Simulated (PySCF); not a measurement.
## Li⁺: atomic calculation

Li⁺, configuration 1s2, multiplicity 1. Computed at this level: unrestricted HF, def2-SVP, non-relativistic, point nucleus (PySCF).

**Key numbers**

| quantity | value |
| --- | --- |
| outcome | converged |
| total energy | −7.232898 hartree |
| kinetic energy | 7.185272 hartree |
| −E/T (1 by the virial theorem at the basis-set limit) | 1.0066 |
| SCF iterations | 5 |
| hardware | 1 thread of Arm Neoverse V2, 108 GiB of memory available, shared host |

**Remarks**

Caveats: level shift left on, which raises the virtual orbital energies.

**Input file**
```python
from pyscf import gto, scf, dft, mp, cc
import basis_set_exchange as bse
mol = gto.M(atom="Li 0 0 0", charge=1, spin=0, symmetry="D2h",
            basis=gto.basis.parse(bse.get_basis("def2-SVP", elements=["Li"], fmt="nwchem", header=False)))
mf = scf.UHF(mol)
mf.irrep_nelec = {'Ag': (1, 1)}
mf.kernel()
```

The script is an equivalent of what the driver set up; the driver computed the properties (radii, ⟨L²⟩, response) afterwards. It also set what the script leaves out: max_cycle = 50, level_shift = 0.5, guess = minao. It held the occupations shell by shell, which the script's counts by irreducible representation don't always enforce.

Launched within a batch (the task file carries these settings):
```bash
OMP_NUM_THREADS=1 python <driver script> TASK.json OUT
```

**The program's output (extracts)**
```
damping factor = 0
level_shift factor = 0.5
DIIS = <class 'pyscf.scf.diis.CDIIS'>
diis_start_cycle = 1
diis_space = 10
diis_damp = 0
SCF conv_tol = 1e-09
SCF conv_tol_grad = None
number electrons alpha = 1  beta = 1
irrep_nelec {'Ag': (1, 1), 'B1u': (0, 0), 'B2u': (0, 0), 'B3u': (0, 0)}
alpha HOMO (Ag) = -2.47218213568111  LUMO (Ag) = 0.173277314021176
  HOMO = -2.47218213568  LUMO = 0.173277314021  gap/eV = 71.98662
cycle= 1 E= -7.23289180004097  delta_E= 0.133  |g|= 0.00393  |ddm|= 0.566
alpha HOMO (Ag) = -2.79272503289355  LUMO (Ag) = 0.307845419396634
  HOMO = -2.79272503289  LUMO = 0.307845419397  gap/eV = 84.37082
cycle= 2 E= -7.2328978061161  delta_E= -6.01e-06  |g|= 0.000863  |ddm|= 0.00229
alpha HOMO (Ag) = -2.79284645787698  LUMO (Ag) = 0.307842900682131
  HOMO = -2.79284645788  LUMO = 0.307842900682  gap/eV = 84.37406
cycle= 3 E= -7.23289810526381  delta_E= -2.99e-07  |g|= 0.000144  |ddm|= 0.000435
alpha HOMO (Ag) = -2.7928605466717  LUMO (Ag) = 0.30784240665588
  HOMO = -2.79286054667  LUMO = 0.307842406656  gap/eV = 84.37442
cycle= 4 E= -7.23289811366759  delta_E= -8.4e-09  |g|= 2.31e-05  |ddm|= 6.32e-05
alpha HOMO (Ag) = -2.79286053028519  LUMO (Ag) = 0.307842413020594
  HOMO = -2.79286053029  LUMO = 0.307842413021  gap/eV = 84.37442
cycle= 5 E= -7.23289811388432  delta_E= -2.17e-10  |g|= 3.7e-06  |ddm|= 1e-05
converged SCF energy = -7.23289811388432  <S^2> = 1.3322676e-15  2S+1 = 1
```

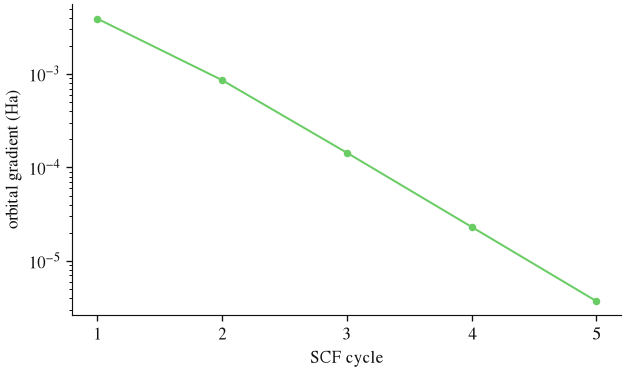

Figure 1. Convergence: orbital gradient against the SCF cycle. The residual falls at every step. It goes from 0.0039 to 3.7×10⁻⁶ in 5 steps.

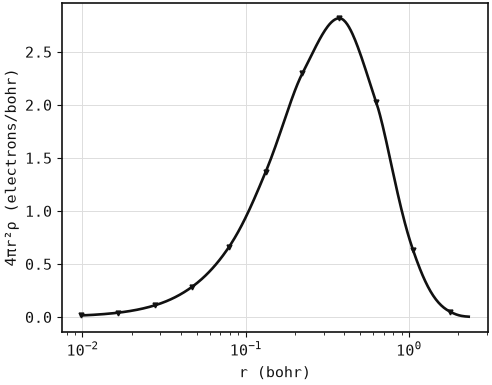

Figure 2. Spherically averaged radial density 4πr²ρ of the mean field; markers are the stored points, which are sparse, and the line is a monotone interpolation between them. The largest stored value is 2.82 electrons/bohr at r = 0.37 bohr. Root-mean-square radii of the shells: 1s 0.668 bohr.

The PySCF run behind this took 0.03 s of wall time on one thread of Arm Neoverse V2. The machine was shared, so the time is rough.
